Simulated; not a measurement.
# Phonons of CuBMo in the AlB2 type

The plan: relax CuBMo in the AlB2 type, check its phonons, and, if the lattice is stable, compute its Eliashberg function and ρ(T).

Program: an electronic-structure code. Level of theory: DFT PBE, scalar-relativistic, plane waves, PAW; PAW set soft_1. Results are calculated unless marked as measured.

The structure was built from a prototype and need not be the compound's stable phase.

### Step 1. The structure

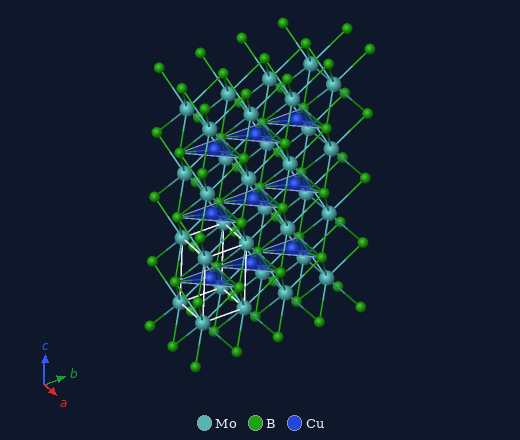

Start, viewed slightly off an axis; molybdenum teal, boron green, copper blue. 1×3×3 cells are drawn. Some periodic images of atoms are drawn too.

### Step 2. A first look on a coarse mesh

One cheap point first: pressure, gap and cost.

Contents of input.yaml:

```yaml
crystal:
  lattice:
    - [3.35662, 0.0, 0.0]
    - [-1.67831, 2.90691, 0.0]
    - [0.0, 0.0, 3.52445]
  atoms:
    - { symbol: Mo, position: [0.0, 0.0, 0.0] }
    - { symbol: B, position: [0.33333333, 0.66666667, 0.5] }
    - { symbol: Cu, position: [0.66666667, 0.33333333, 0.5] }
kpoints:
  mp_grid: { grid: [6, 6, 6] }
hamiltonian:
  xc: pbe
  pseudopotentials: { kind: paw, paw: { folder: soft_1 } }
scf:
  occupations: { method: gaussian, width: 0.1 }
output:
  forces: true
  stress: true
  eigenvalues: true
```

Started as:

```
dft run input.yaml --threads 4 --pin off --max-ram 12288MiB --backend cpu --events-out ev --progress --plain --runs-dir out
```

Numbers of over 12 decimals in the logs are rounded to 6 here.

The program printed:

```text
[the first part of the log is left out]
E sigma→0 (E₀):  -11736.419411 eV
Entropy (-TS):   -0.006511 eV (-2.170 meV/atom)
Fermi energy:    17.441285 eV
--- Per-component energies (eV) ---
  E_band       = -448.653045
  E_kinetic    = 730.156491
  E_local      = -5997.717712  (includes V_loc(G=0)·N_el)
  E_nonlocal   = 1033.368458
  E_hartree    = 2510.110772
  E_xc         = -278.579230
  E_vxc        = -348.183193  (∫ρ·V_xc dr)
  E_paw        = -5095.392015  (= ΣΔE_a)
  E_vpaw       = -886.497448  (= ΣTr[D̂ρ^β])
  E_aug_tail   = 0.000989  (compensation charges beyond the density's cutoff)
  E_ewald      = -4638.363909
  E_smearing   = -0.006511  (= −TS)
  E_closure    = -0.000000  (closes the sum)
  Σ components = -11736.422667   (vs F -11736.422667, Δ=0.00e0)
--- Forces (eV/Å), atoms counted from 1 ---
  atom   1  Mo     0.00000000    -0.00000000     0.00000000
  atom   2  B     -0.00000000    -0.00000000     0.00000000
  atom   3  Cu     0.00000000     0.00000000     0.00000000
  max |Σ_I F_I| component: 1.85e-16 eV/Å
--- Stress (GPa, compression-positive) ---
        3.764958       0.000000       0.000000
        0.000000       3.764958       0.000000
        0.000000       0.000000     -17.480892
  P = ⅓ Tr σ = -3.3170 GPa (-33.170 kbar)
--- Band table (eV; the first three rows and the last of 28) ---
  k-point 0: bands = ["-96.5960", "-54.0197", "-54.0197", "-53.7917", "-44.0140", "-18.1134", "-17.9139", "-17.9139", "6.3197", "11.8611", "11.8611", "12.0433", "13.2410", "13.2410", "15.8749", "15.8749", "15.8958", "16.9515", "17.9950", "17.9950", "22.4282", "22.4282"]
  k-point 1: bands = ["-96.5960", "-54.0197", "-54.0197", "-53.7920", "-44.0127", "-18.1372", "-17.9122", "-17.9122", "6.6463", "11.7751", "11.7751", "12.0415", "13.1986", "13.1986", "15.2651", "16.0720", "16.0720", "17.0420", "17.8938", "17.8938", "22.1579", "22.1579"]
  k-point 2: bands = ["-96.5960", "-54.0196", "-54.0196", "-53.7925", "-44.0099", "-18.1846", "-17.9089", "-17.9089", "7.4696", "11.6472", "11.6472", "11.7293", "13.0269", "13.0269", "14.2155", "16.6640", "16.6640", "17.5008", "17.6950", "17.6950", "21.3369", "21.3369"]
  k-point 27: bands = ["-96.5958", "-54.0218", "-54.0216", "-53.7921", "-43.9909", "-18.1683", "-18.0399", "-18.0359", "9.5683", "11.3857", "12.2973", "12.9488", "12.9517", "13.6257", "13.7182", "14.5267", "15.1938", "15.4065", "18.4013", "20.7176", "21.3793", "21.9444"]
```

Wall time 0.76 s (4 threads of Intel Xeon 6975P-C (Granite Rapids), shared host); peak memory 0.46 GiB.

Numbers from this step:

* pressure: -3.317 GPa
* volume per atom: 11.46 Å³/atom
* metallic on mesh: yes
* gap on the k-mesh: 0 eV

The start is at -3.3 GPa on this mesh and has no gap.

### Step 3. Relaxing cell and atoms

Lattice constant and positions set the bands and the force constants, so the cell is relaxed first.

input.yaml, as its differences from that of step 2:

```diff
@@ -10,3 +10,3 @@
 kpoints:
-  mp_grid: { grid: [6, 6, 6] }
+  mp_grid: { grid: [12, 12, 8] }
 hamiltonian:
@@ -20 +20,6 @@
   eigenvalues: true
+relax:
+  adjacent_minimum: "off"
+  f_tol: 0.005
+  max_steps: 80
+  cell: { stress_tol: 0.05 }
```

The program printed:

```text
[...]
Crystal: 3 atoms, lattice volume = 34.389 Å³
Basis set: ecut = 420 eV, 647 PW (Γ), exchange–correlation on 48×48×48 points (8 copies of the dense FFT grid, shifted against one another)
Bands: 22, of which v1, the nominal top of the filled ones, is band 18 counted from 1 (17 counted from 0)
Symmetry: 12 space group operations
[...]
k-points: 95 of 1152 (time reversal used)
[...]
SCF iter   1: F=—  HF=-11741.031219 eV  |F-HF|=—  |Δ(HF+E_count)|=         —  Δρ=2.39e-1  dr2=2.09e1  ethr=3.10e-3  ⟨swp⟩=4.0  Hψ=7617  notcnv=0
[...]
SCF iter   9: F=-11736.438319 eV  HF=-11736.438319 eV  |F-HF|=4.29e-9  |Δ(HF+E_count)|=   1.79e-9  Δρ=4.09e-6  dr2=4.21e-9  ethr=2.78e-10  ⟨swp⟩=4.2  Hψ=7452  notcnv=0
SCF 1 converged in 9 iterations: F = -11736.438319 eV  dr2 = 4.21e-9
[...]
relax step   1: F+E_penalty+E_count = -11736.43831931 eV  Δ(F+E_penalty+E_count) = +0.000e0 eV  max|allowed force component| = 3.454e-16 eV/Å  Δτ_max = 0.0000 Å  P = -3.354 GPa  Ω = 34.389 Å³  (9 SCF iters, dr2 threshold 1.00e-7 eV, accepted)
Crystal: 3 atoms, lattice volume = 33.246 Å³
Basis set: ecut = 420 eV, 635 PW (Γ), exchange–correlation on 48×48×48 points (8 copies of the dense FFT grid, shifted against one another)
[...]
iter 1 solved again at ethr=4.50e-5 eV; its pass at ethr=3.10e-3 eV (dr2=1.62e-2 eV) is discarded
[...]
SCF iter   6: F=-11736.572630 eV  HF=-11736.572630 eV  |F-HF|=5.08e-9  |Δ(HF+E_count)|=   1.01e-6  Δρ=5.30e-6  dr2=6.24e-9  ethr=8.33e-10  ⟨swp⟩=5.5  Hψ=9134  notcnv=0
SCF 2 converged in 6 iterations: F = -11736.572630 eV  dr2 = 6.24e-9
relax step   2: F+E_penalty+E_count = -11736.57262988 eV  Δ(F+E_penalty+E_count) = -1.343e-1 eV  max|allowed force component| = 2.467e-17 eV/Å  Δτ_max = 0.0000 Å  P = +3.086 GPa  Ω = 33.246 Å³  energy of the carried Pulay correction = +6.658e-4 eV  (6 SCF iters, dr2 threshold 3.00e-7 eV, accepted)
Crystal: 3 atoms, lattice volume = 33.362 Å³
Basis set: ecut = 420 eV, 653 PW (Γ), exchange–correlation on 48×48×48 points (8 copies of the dense FFT grid, shifted against one another)
[...]
SCF iter   6: F=-11736.619130 eV  HF=-11736.619130 eV  |F-HF|=3.07e-10  |Δ(HF+E_count)|=   3.14e-7  Δρ=6.94e-6  dr2=4.89e-9  ethr=8.33e-10  ⟨swp⟩=5.0  Hψ=9023  notcnv=0
SCF 3 converged in 6 iterations: F = -11736.619130 eV  dr2 = 4.89e-9
relax step   3: F+E_penalty+E_count = -11736.61913000 eV  Δ(F+E_penalty+E_count) = -4.650e-2 eV  max|allowed force component| = 1.357e-16 eV/Å  Δτ_max = 0.0000 Å  P = +1.065 GPa  Ω = 33.362 Å³  energy of the carried Pulay correction = +4.639e-4 eV  (6 SCF iters, dr2 threshold 3.00e-7 eV, accepted)
[...]
relax step   4: F+E_penalty+E_count = -11736.61949625 eV  Δ(F+E_penalty+E_count) = -3.663e-4 eV  max|allowed force component| = 1.480e-16 eV/Å  Δτ_max = 0.0000 Å  P = -0.199 GPa  Ω = 33.537 Å³  energy of the carried Pulay correction = +3.450e-4 eV  (6 SCF iters, dr2 threshold 3.00e-7 eV, accepted)
[...]
relax step   5: F+E_penalty+E_count = -11736.61953493 eV  Δ(F+E_penalty+E_count) = -3.868e-5 eV  max|allowed force component| = 1.357e-16 eV/Å  Δτ_max = 0.0000 Å  P = -0.001 GPa  Ω = 33.509 Å³  energy of the carried Pulay correction = +3.637e-4 eV  (6 SCF iters, dr2 threshold 1.49e-7 eV, accepted)
[...]
relax step   6: F+E_penalty+E_count = -11736.61994607 eV  Δ(F+E_penalty+E_count) = -4.111e-4 eV  max|allowed force component| = 1.357e-16 eV/Å  Δτ_max = 0.0000 Å  P = +0.019 GPa  Ω = 33.509 Å³  stress off target by 5.29e-2 GPa  SCF on the basis re-selected at this cell (its energy is not comparable with the rows above)  (6 SCF iters)
[...]
relax step   7: F+E_penalty+E_count = -11736.61994844 eV  Δ(F+E_penalty+E_count) = -2.378e-6 eV  max|allowed force component| = 1.542e-16 eV/Å  Δτ_max = 0.0000 Å  P = +0.004 GPa  Ω = 33.510 Å³  energy of the carried Pulay correction = -1.825e-6 eV  (6 SCF iters, dr2 threshold 6.99e-9 eV, accepted)
[...]
SCF iter   1: F=—  HF=-11736.619974 eV  |F-HF|=—  |Δ(HF+E_count)|=         —  Δρ=1.51e-6  dr2=4.54e-10  ethr=2.62e-8  ⟨swp⟩=3.0  Hψ=13837  notcnv=0
eigensolver tolerance schedule: the retry pair's looser diagonalisation over-reported the residual by 20785.91 of it (diagonalisation noise at 0.21 of the residual, at the tolerance the schedule requests for it); recorded, not acted on — ethr = c·dr2/N_el stays at c = 1.0e-1
SCF iter   2: F=—  HF=-11736.619953 eV  |F-HF|=—  |Δ(HF+E_count)|=   2.11e-5  Δρ=9.62e-7  dr2=2.01e-10  ethr=1.26e-12  ⟨swp⟩=3.0  Hψ=4573  notcnv=0
[...]
SCF iter   8: F=-11736.619953 eV  HF=-11736.619953 eV  |F-HF|=0.00e0  |Δ(HF+E_count)|=  3.64e-12  Δρ=1.45e-9  dr2=8.29e-16  ethr=1.00e-12  ⟨swp⟩=2.0  Hψ=5656  notcnv=0
SCF 8 converged in 8 iterations: F = -11736.619953 eV  dr2 = 8.29e-16
relax step   8: F+E_penalty+E_count = -11736.61995254 eV  Δ(F+E_penalty+E_count) = -4.099e-6 eV  max|allowed force component| = 1.727e-16 eV/Å  Δτ_max = 0.0000 Å  P = +0.004 GPa  Ω = 33.510 Å³  stress off target by 6.72e-3 GPa  SCF on the basis re-selected at this cell (its energy is not comparable with the rows above)  (8 SCF iters)
[...]
SCF converged after 8 iterations
Free energy (F): -11736.619953 eV
[...]
Internal energy: -11736.615555 eV  (E = F + TS)
E sigma→0 (E₀):  -11736.617754 eV
Entropy (-TS):   -0.004397 eV (-1.466 meV/atom)
Fermi energy:    18.054399 eV
[...]
--- Stress (GPa, compression-positive) ---
        0.006723       0.000000      -0.000000
        0.000000       0.006723      -0.000000
       -0.000000      -0.000000      -0.002426
  P = ⅓ Tr σ = 0.0037 GPa (0.037 kbar)
--- Band table (eV; the first three rows and the last of 95) ---
  k-point 0: bands = [... 14 lower, 15.9779, 15.9779, 16.4445, 18.7197, 18.7197, 18.7720, 23.0633, 23.0633]
  k-point 1: bands = [... 14 lower, 16.1287, 16.1287, 16.3495, 18.4847, 18.5648, 18.5648, 22.9610, 22.9610]
  k-point 2: bands = [... 14 lower, 15.7152, 16.6157, 16.6157, 18.2924, 18.2924, 18.5732, 22.3391, 22.3391]
  k-point 94: bands = [... 14 lower, 14.6082, 15.3962, 15.4677, 15.8867, 19.3863, 21.5747, 21.8098, 22.4009]
--- Relaxed structure (6 steps of the walk, 6 accepted, 2 SCFs on fresh bases) ---
  F+E_penalty+E_count = -11736.61995254 eV   max|allowed force component| = 1.727e-16 eV/Å   (the final SCF, on the basis selected at the relaxed cell)
  cell:  # Å, volume = 33.5101 Å³
    - [3.459929, 0.0, 0.0]
    - [-1.729964, 2.996386, 0.0]
    - [0.0, 0.0, 3.232291]
  atoms:
    - { symbol: Mo, position: [0, 0, 0.0] }
    - { symbol: B, position: [0.333333, 0.666667, 0.500000] }
    - { symbol: Cu, position: [0.666667, 0.333333, 0.500000] }
```

It took 19 s on 4 threads; peak memory 0.57 GiB; 69 s of CPU time.

The steps of the relaxation:

| step | energy less that of the first step (eV) | largest force component (eV/Å) | pressure (GPa) | volume (Å³) |
| --- | --- | --- | --- | --- |
| 1 | 0.0000 | 0.0000 | -3.35 | 34.39 |
| 2 | -0.1343 | 0.0000 | 3.09 | 33.25 |
| 3 | -0.1808 | 0.0000 | 1.06 | 33.36 |
| 4 | -0.1812 | 0.0000 | -0.20 | 33.54 |
| 5 | -0.1812 | 0.0000 | 0.00 | 33.51 |
| 6* | -0.1816 | 0.0000 | 0.02 | 33.51 |
| 7 | -0.1816 | 0.0000 | 0.00 | 33.51 |
| 8* | -0.1816 | 0.0000 | 0.00 | 33.51 |

Relaxation steps marked * repeat the geometry before them on a plane-wave basis chosen anew for their cell, so energy and pressure can jump there.

Forces are held to the 12 operations that the run works with; a distortion that breaks them can't arise in this run.

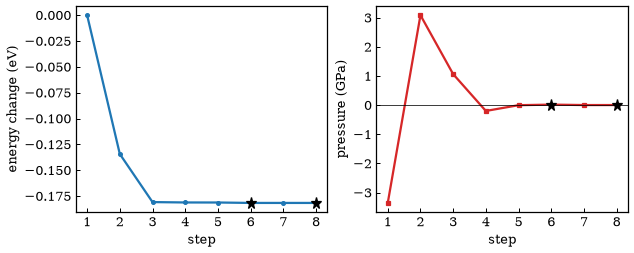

Energy and pressure along the relaxation. Stars mark steps on a basis chosen anew.

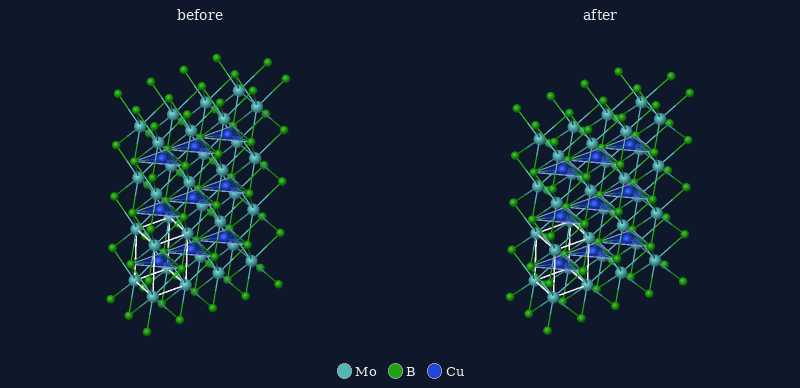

The structure before and after the relaxation, drawn at the same scale.

| conventional cell, symmetrised | before | after | change |
| --- | --- | --- | --- |
| a (Å) | 3.357 | 3.460 | +3.1 % |
| b (Å) | 3.357 | 3.460 | +3.1 % |
| c (Å) | 3.524 | 3.232 | -8.3 % |
| volume (Å³/atom) | 11.46 | 11.17 | -2.6 % |

The relaxed structure:

```xyz
3
Lattice="3.4599 0.0000 0.0000 -1.7300 2.9964 0.0000 0.0000 0.0000 3.2323" Properties=species:S:1:pos:R:3 pbc="T T T"
Mo    0.0000    0.0000    0.0000
B     0.0000    1.9976    1.6161
Cu    1.7300    0.9988    1.6161
```

Numbers from this step:

```
pressure        : 0.003673 GPa
volume per atom : 11.17 Å³/atom
```

The largest force is now zero by symmetry and the largest stress component 0.0067 GPa.

### Step 4. Tight relaxation

No force is left; the cell is relaxed once more with another smearing and tight thresholds.

input.yaml, the sections that differ from step 3:

```yaml
crystal:
  lattice:
    - [3.4599285932, 0.0, 0.0]
    - [-1.7299642966, 2.996386057, 0.0]
    - [0.0, 0.0, 3.2322908538]
  atoms:
    - { symbol: Mo, position: [0.0, 0.0, 0.0] }
    - { symbol: B, position: [0.3333333333, 0.6666666667, 0.5] }
    - { symbol: Cu, position: [0.6666666667, 0.3333333333, 0.5] }
kpoints:
  mp_grid: { grid: [9, 9, 8] }
scf:
  occupations: { method: methfessel_paxton, width: 0.2 }
relax:
  adjacent_minimum: "off"
  f_tol: 0.001
  max_steps: 60
  cell: { stress_tol: 0.01 }
# hamiltonian, output: as in step 3
```

The program printed:

```text
[the first part of the log is left out]
  E_vxc        = -348.882286  (∫ρ·V_xc dr)
  E_paw        = -5096.288149  (= ΣΔE_a)
  E_vpaw       = -888.050612  (= ΣTr[D̂ρ^β])
  E_aug_tail   = 0.001085  (compensation charges beyond the density's cutoff)
  E_ewald      = -4679.337785
  E_smearing   = 0.002172  (= −TS)
  E_closure    = -0.000000  (closes the sum)
  Σ components = -11736.618082   (vs F -11736.618082, Δ=0.00e0)
[...]
--- Stress (GPa, compression-positive) ---
        0.000403       0.000000      -0.000000
        0.000000       0.000403      -0.000000
       -0.000000      -0.000000      -0.000526
  P = ⅓ Tr σ = 0.0001 GPa (0.001 kbar)
--- Band table (eV; the first three rows and the last of 60) ---
[...]
--- Relaxed structure (4 steps of the walk, 4 accepted, 1 SCFs on fresh bases) ---
[...]
cell:  # Å, volume = 33.5034 Å³
    - [3.461347, 0.0, 0.0]
    - [-1.730674, 2.997615, 0.0]
    - [0.0, 0.0, 3.228999]
  atoms:
    - { symbol: Mo, position: [0, 0, 0.0] }
    - { symbol: B, position: [0.333333, 0.666667, 0.5] }
    - { symbol: Cu, position: [0.666667, 0.333333, 0.5] }
```

Run time: 6.8 s. Hardware: 4 threads; peak memory 0.54 GiB.

Step by step:

| step | energy less that of the first step (eV) | largest force component (eV/Å) | pressure (GPa) | volume (Å³) |
| --- | --- | --- | --- | --- |
| 1 | 0.0000 | 0.0000 | -0.03 | 33.51 |
| 2 | 0.0000 | 0.0000 | 0.09 | 33.49 |
| 3 | 0.0000 | 0.0000 | 0.01 | 33.50 |
| 4 | 0.0000 | 0.0000 | 0.00 | 33.50 |
| 5 | 0.0000 | 0.0000 | 0.00 | 33.50 |

The log counts 1 steps on a newly chosen plane-wave basis, not all of them marked here; energy and pressure can jump at such steps.

| conventional cell, symmetrised | before | after | change |
| --- | --- | --- | --- |
| a (Å) | 3.460 | 3.461 | +0.0 % |
| b (Å) | 3.460 | 3.461 | +0.0 % |
| c (Å) | 3.232 | 3.229 | -0.1 % |
| volume (Å³/atom) | 11.17 | 11.17 | -0.0 % |

The relaxed structure:

```cif
data_structure
_symmetry_space_group_name_H-M 'P 1'
_symmetry_Int_Tables_number 1
_cell_length_a 3.4613
_cell_length_b 3.4613
_cell_length_c 3.2290
_cell_angle_alpha 90.000
_cell_angle_beta 90.000
_cell_angle_gamma 120.000
_cell_volume 33.50
loop_
_atom_site_label
_atom_site_type_symbol
_atom_site_fract_x
_atom_site_fract_y
_atom_site_fract_z
_atom_site_occupancy
Mo1 Mo 0.00000 0.00000 0.00000 1
B2 B 0.33333 0.66667 0.50000 1
Cu3 Cu 0.66667 0.33333 0.50000 1
```

Numbers from this step:

```
pressure : 9.34e-5 GPa
```

The largest force is now zero by symmetry and the largest stress component 5.3e-4 GPa, small enough for phonons.

[end of part 1 of 3]

[Logs are printed without paths, hosts, clocks, repeated set-up lines and the standing remarks that a program may print on its own settings, such as how far it seeks lower states.]

[Hosts, paths, dates, database ids (printed as entryN), source tags and the programs' standing remarks are cut or masked in the printed files.]
